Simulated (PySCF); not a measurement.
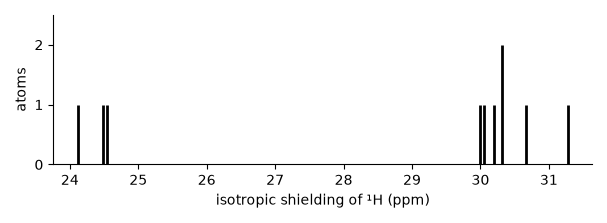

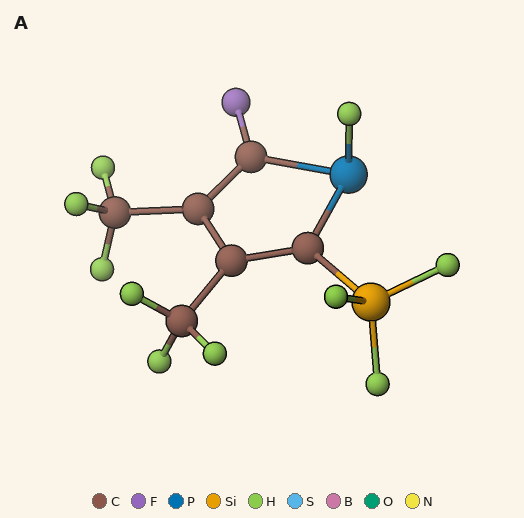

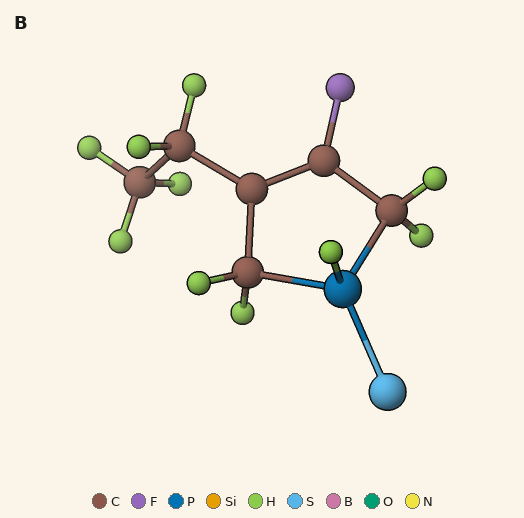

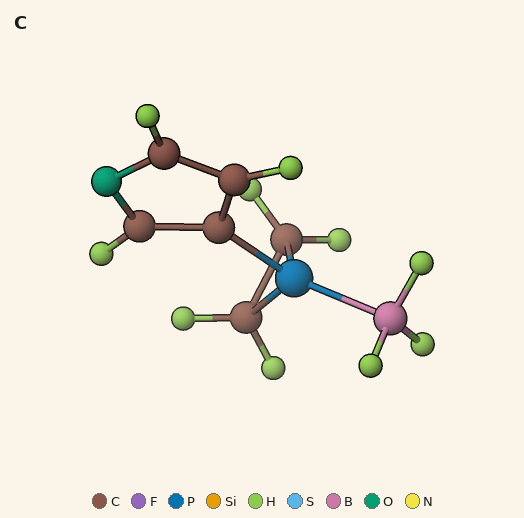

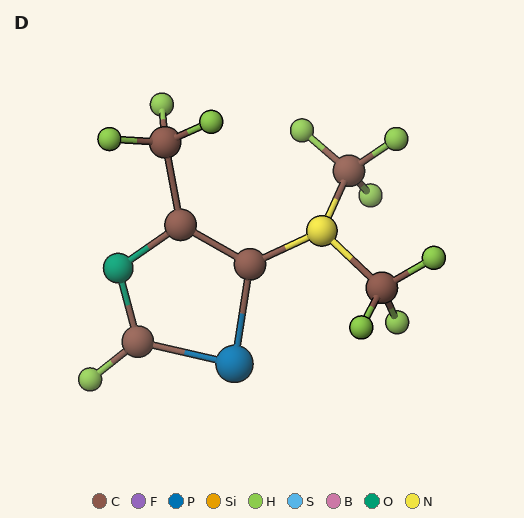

The sticks are computed shieldings of one of the molecules, for one fixed geometry (GFN2-xTB) with near-equal lines merged to their mean. Low shielding means a high chemical shift. Method: GIAO PBE0/pcSseg-1 NMR shielding, non-relativistic, gas phase (PySCF 2.14.0).

### Match the spectrum to a structure.

C, `[BH3-][P+]1(c2ccoc2)CC1`. Its 10 H atoms give lines at 24.11, 24.48, 24.54, 30.00, 30.05, 30.20, 30.31 (2 atoms), 30.66, 31.27 ppm.

The geometry is semi-empirical. Around B, P, Si such bond lengths and angles can be off by a tenth of an ångström or more and by several degrees, and values that hang on the shape move with them.

Timing: 4 timed runs behind this (PBE0/pcSseg-1 NMR shielding; inputs of 19 atoms) needed 1.9 to 2.2 min of wall time each, on one thread (processor not recorded).
